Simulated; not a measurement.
# Run report: GeClF (charge +1), geometry relaxation

System: GeClF, charge +1, multiplicity 2.
Method: wB97X-V/def2-SVP, UKS.

The geometry comes from this level: PBE0-D4/def2-TZVP. Figures and captions count atoms from 1; the log counts them from 0 in places.

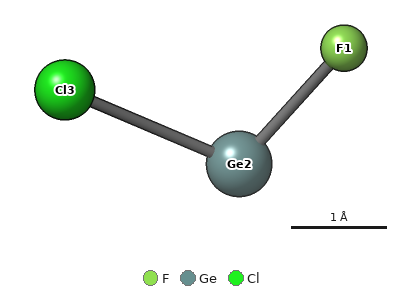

**Figure 1.** The starting structure (ball-and-stick view, seen at a tilt; atoms are numbered from 1 in the order of the input). Sticks mark near contacts.

Input
```yaml
crystal:
  periodic: [false, false, false]
  atoms:
    - symbol: F
      position_ang: [0.110400, 1.418700, 0.206200]
    - symbol: Ge
      position_ang: [-0.762800, 0.035600, -0.410300]
    - symbol: Cl
      position_ang: [0.641600, -1.519100, 0.191000]
basis:
  gaussian:
    orbitals: def2-SVP
magnetization:
  spin_polarized: true
  initial_magnetization: 1
hamiltonian:
  xc: {name: wB97X-V}
total_charge: 1
relax: {}
```

Command:
```bash
dft run job.yaml --threads 1 --pin off --max-ram 3480MiB --events-out events.jsonl --progress --plain --runs-dir runs
```

Output
```
The last accepted step is kept in runs//last_step.txt (removed where the run ends without a failure and the disk answers)
Functional definition: wB97X-V
  name "wB97X-V"
  parameter omega = 0.3/bohr
  parameter cx = 0.167
  parameter cx1 = 0.603
  parameter cx2 = 1.194
  parameter css0 = 0.556
  parameter css1 = -0.257
  parameter cos0 = 1.219
  parameter cos1 = -1.850
  parameter b = 6.0
  parameter c = 0.01
  exchange = spin_sum(e_x_unif_sr(omega)*poly(b97_u_x, 1 - cx, cx1, cx2)) + cx*exact_x_sr(omega) + exact_x_lr(omega)
  correlation = spin_sum(e_c_pw_same_spin*poly(b97_u_same, css0, css1))
      + integral(e_c_pw_opposite_spin*poly(b97_u_opposite, cos0, cos1)) + vv10(b, c)
645 factors; integrals over basis functions are off by at most 3.5e-4 eV
163 factors; integrals over basis functions are off by at most 1.1e-6 eV
mean field evaluation 1: about -71718.2736 eV, gradient 4.9e1 eV
mean field evaluation 2: about -71681.3555 eV, gradient 1.1e2 eV
mean field evaluation 4: about -71727.4710 eV, gradient 5.1e0 eV
mean field evaluation 8: about -71727.6121 eV, gradient 2.5e-1 eV
mean field evaluation 16: about -71727.6221 eV, gradient 5.6e-3 eV
mean field evaluation 32: about -71726.9794 eV, gradient 3.8e0 eV
mean field -71727.62212366 eV, -2635.9414943160 hartree, gradient 3.7e-5 eV, S^2 0.762693; 3 other end points of the search recorded, 0 dependent functions left out
the calculation of the forces begins
reference -71727.62212271 eV, -2635.9414942811 hartree; 29, 28 occupied and 35, 36 virtual orbitals, 645 factors
relax step   1: F+E_penalty+E_count = -71727.62212366 eV  Δ(F+E_penalty+E_count) = +0.000e0 eV  max|allowed force component| = 2.076e0 eV/Å  Δτ_max = 0.0000 Å  (77 SCF iters, accepted)
these checks for a lower state are left out or cut short: starts, cluster_reference, orbital_swaps, neighbouring_geometries, increment
645 factors; integrals over basis functions are off by at most 3.0e-4 eV
163 factors; integrals over basis functions are off by at most 1.1e-6 eV
mean field -71727.83237467 eV, -2635.9492208982 hartree, gradient 1.9e-5 eV, S^2 0.759494; 0 other end points of the search recorded, 0 dependent functions left out
the calculation of the forces begins
reference -71727.83237381 eV, -2635.9492208666 hartree; 29, 28 occupied and 35, 36 virtual orbitals, 645 factors
relax step   2: F+E_penalty+E_count = -71727.83237467 eV  Δ(F+E_penalty+E_count) = -2.103e-1 eV  max|allowed force component| = 1.479e0 eV/Å  Δτ_max = 0.1946 Å  (50 SCF iters, accepted)
these checks for a lower state are left out or cut short: starts, cluster_reference, orbital_swaps, neighbouring_geometries, increment
645 factors; integrals over basis functions are off by at most 3.0e-4 eV
163 factors; integrals over basis functions are off by at most 1.1e-6 eV
mean field -71727.86827512 eV, -2635.9505402153 hartree, gradient 7.5e-5 eV, S^2 0.758245; 0 other end points of the search recorded, 0 dependent functions left out
the calculation of the forces begins
reference -71727.86827430 eV, -2635.9505401851 hartree; 29, 28 occupied and 35, 36 virtual orbitals, 645 factors
relax step   3: F+E_penalty+E_count = -71727.86827512 eV  Δ(F+E_penalty+E_count) = -3.590e-2 eV  max|allowed force component| = 1.273e0 eV/Å  Δτ_max = 0.0218 Å  (39 SCF iters, accepted)
these checks for a lower state are left out or cut short: starts, cluster_reference, orbital_swaps, neighbouring_geometries, increment
645 factors; integrals over basis functions are off by at most 3.8e-4 eV
163 factors; integrals over basis functions are off by at most 1.1e-6 eV
mean field -71727.90662136 eV, -2635.9519494135 hartree, gradient 6.8e-5 eV, S^2 0.757240; 0 other end points of the search recorded, 0 dependent functions left out
the calculation of the forces begins
reference -71727.90662058 eV, -2635.9519493850 hartree; 29, 28 occupied and 35, 36 virtual orbitals, 645 factors
relax step   4: F+E_penalty+E_count = -71727.90662136 eV  Δ(F+E_penalty+E_count) = -3.835e-2 eV  max|allowed force component| = 4.665e-2 eV/Å  Δτ_max = 0.0328 Å  (37 SCF iters, accepted)
these checks for a lower state are left out or cut short: starts, cluster_reference, orbital_swaps, neighbouring_geometries, increment
645 factors; integrals over basis functions are off by at most 3.9e-4 eV
163 factors; integrals over basis functions are off by at most 1.1e-6 eV
mean field evaluation 64: about -71727.9070 eV, gradient 6.0e-5 eV
mean field -71727.90699195 eV, -2635.9519630326 hartree, gradient 6.0e-5 eV, S^2 0.757194; 0 other end points of the search recorded, 0 dependent functions left out
the calculation of the forces begins
reference -71727.90699118 eV, -2635.9519630043 hartree; 29, 28 occupied and 35, 36 virtual orbitals, 645 factors
relax step   5: F+E_penalty+E_count = -71727.90699195 eV  Δ(F+E_penalty+E_count) = -3.706e-4 eV  max|allowed force component| = 3.110e-2 eV/Å  Δτ_max = 0.0129 Å  (38 SCF iters, accepted)
these checks for a lower state are left out or cut short: starts, cluster_reference, orbital_swaps, neighbouring_geometries, increment
645 factors; integrals over basis functions are off by at most 3.8e-4 eV
163 factors; integrals over basis functions are off by at most 1.1e-6 eV
mean field -71727.90706700 eV, -2635.9519657907 hartree, gradient 2.1e-5 eV, S^2 0.757242; 0 other end points of the search recorded, 0 dependent functions left out
the calculation of the forces begins
reference -71727.90706623 eV, -2635.9519657623 hartree; 29, 28 occupied and 35, 36 virtual orbitals, 645 factors
relax step   6: F+E_penalty+E_count = -71727.90706700 eV  Δ(F+E_penalty+E_count) = -7.505e-5 eV  max|allowed force component| = 6.769e-4 eV/Å  Δτ_max = 0.0036 Å  (35 SCF iters, accepted)
```

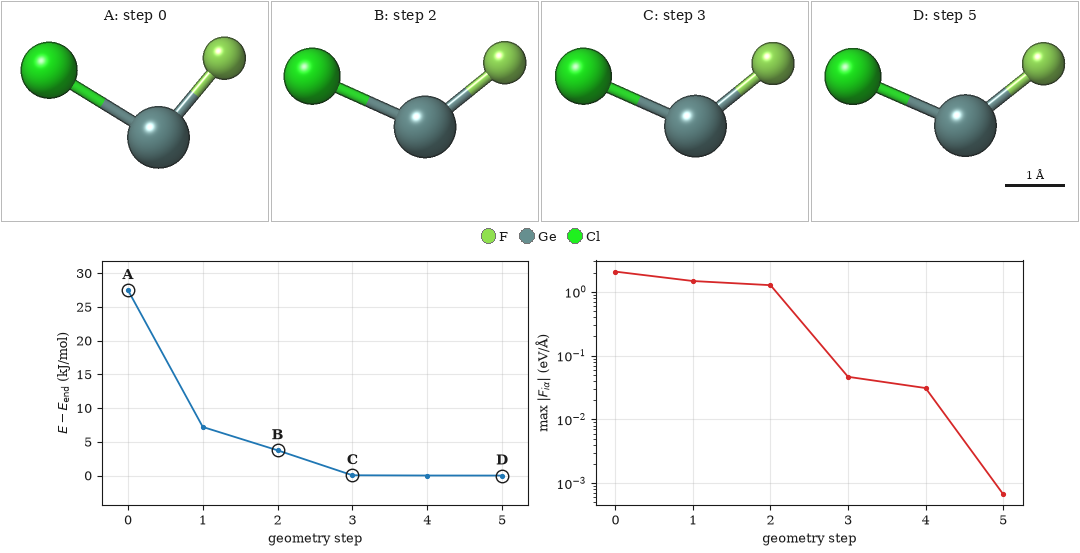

**Figure 2.** Frames of the relaxation (ball-and-stick view, seen on its broad side) above the curves, on which the letters mark them (the first geometry is step 0 here and step 1 in the log).

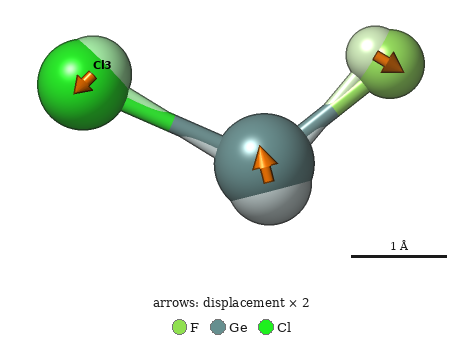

**Figure 3.** Start (faint) and end (solid) with the displacements as orange arrows, magnified 2 times (ball-and-stick view, seen on its broad side). The two geometries are laid on each other by the best rigid fit. The atom that moves furthest after the best rigid fit is Ge2 (0.21 Å). By element the largest moves are Ge 0.21 Å, F 0.18 Å, Cl 0.15 Å. Distances before and after: Ge2–Cl3 2.180 → 2.086 Å, F1–Ge2 1.748 → 1.692 Å. Among the angles that change: F1–Ge2–Cl3 98.3° → 118.2°. After 5 geometry steps the energy has fallen by 27.5 kJ/mol. Largest force component: 2.1 eV/Å at the start, 0.00068 eV/Å at the end. (Atoms are counted from 1 in the order of the input.)

```
645 factors; integrals over basis functions are off by at most 3.8e-4 eV
163 factors; integrals over basis functions are off by at most 1.1e-6 eV
mean field -71727.90706700 eV, -2635.9519657907 hartree, gradient 2.1e-5 eV, S^2 0.757242; 1 other end points of the search recorded, 0 dependent functions left out
the calculation of the forces begins
reference -71727.90706623 eV, -2635.9519657623 hartree; 29, 28 occupied and 35, 36 virtual orbitals, 645 factors
Total energy: -71727.90706623 eV, -2635.9519657623 hartree
Atom 0 at    -0.009697     1.550190     0.154629 Å, force     0.000151    -0.000043     0.000078 eV/Å
Atom 1 at    -0.581434     0.027863    -0.312714 Å, force     0.000168    -0.000634     0.000026 eV/Å
Atom 2 at     0.580331    -1.642853     0.144985 Å, force    -0.000319     0.000677    -0.000103 eV/Å
Dipole moment:    -0.378816    -0.166140    -0.222650 e Å
```

Trajectory as extended XYZ (Å, eV, eV/Å), 6 frames, from step=1 to step=6
```
3
Properties=species:S:1:pos:R:3:forces:R:3 step=1 energy=-71727.62212
F     0.1104    1.4187    0.2062   -1.2388  -0.8328  -0.7580
Ge   -0.7628    0.0356   -0.4103    2.0761   0.6081   1.1890
Cl    0.6416   -1.5191    0.1910   -0.8373   0.2247  -0.4310
3
Properties=species:S:1:pos:R:3:forces:R:3 step=2 energy=-71727.83237
F     0.0069    1.5786    0.1666   -0.6476  -1.4787  -0.5040
Ge   -0.6171    0.0235   -0.3325    1.1335   0.8730   0.7050
Cl    0.5994   -1.6670    0.1529   -0.4859   0.6058  -0.2010
3
Properties=species:S:1:pos:R:3:forces:R:3 step=3 energy=-71727.86828
F     0.0003    1.5748    0.1626   -0.5154  -1.2732  -0.4110
Ge   -0.5988    0.0160   -0.3234    0.7101   1.0329   0.4919
Cl    0.5877   -1.6556    0.1477   -0.1948   0.2403  -0.0809
3
Properties=species:S:1:pos:R:3:forces:R:3 step=4 energy=-71727.90662
F    -0.0039    1.5428    0.1570   -0.0331  -0.0095  -0.0189
Ge   -0.5889    0.0266   -0.3169    0.0337   0.0466   0.0231
Cl    0.5820   -1.6342    0.1468   -0.0006  -0.0372  -0.0042
3
Properties=species:S:1:pos:R:3:forces:R:3 step=5 energy=-71727.90699
F    -0.0118    1.5524    0.1537    0.0138   0.0078   0.0083
Ge   -0.5782    0.0278   -0.3110   -0.0311   0.0029  -0.0166
Cl    0.5792   -1.6450    0.1442    0.0173  -0.0108   0.0083
3
Properties=species:S:1:pos:R:3:forces:R:3 step=6 energy=-71727.90707
F    -0.0097    1.5502    0.1546    0.0002   0.0000   0.0001
Ge   -0.5814    0.0279   -0.3127    0.0002  -0.0006   0.0000
Cl    0.5803   -1.6429    0.1450   -0.0003   0.0007  -0.0001
```

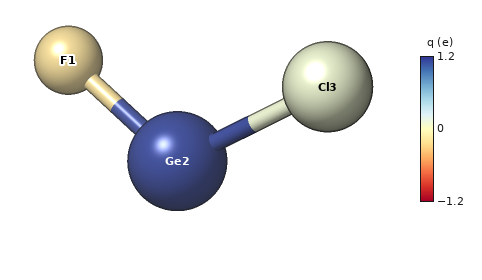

**Figure 4.** Mulliken charges, as the colour of each atom (ball-and-stick view, seen at a tilt; atoms are numbered from 1 in the order of the input). By element: F −0.23, Ge +1.13 and Cl +0.10 e.

Results in brief

```csv
quantity,value
outcome,converged
total energy,−2635.951966 hartree
basis functions,64
largest force,0.001 eV/Å
⟨S²⟩,0.757
SCF solution under orbital rotations,stable
hardware,"1 thread of Intel Xeon (Granite Rapids), 96 GiB of memory available, shared host"
wall time,35 s
peak memory,0.25 GiB
```
